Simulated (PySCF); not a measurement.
```xyz
3
charge 0, multiplicity 2
Br    0.1116   -0.0482    0.0000
F    -0.2289    0.0989    1.7886
F    -0.2289    0.0989   -1.7886
```

The geometry was computed by an optimisation with PBE0/def2-TZVP.

Describe the molecule in this file.

Formula BrF2. It is an open-shell species. Coordination: 1 Br bent.

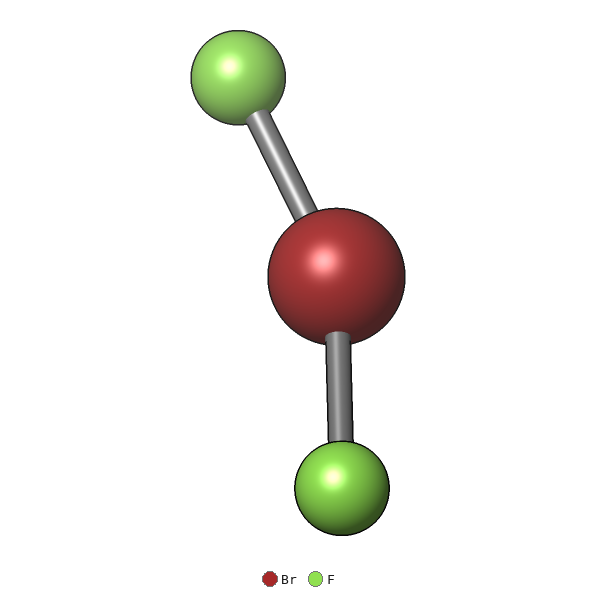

Timing: the run behind this (3 atoms in its input) took 19 s on 4 threads (processor not recorded).
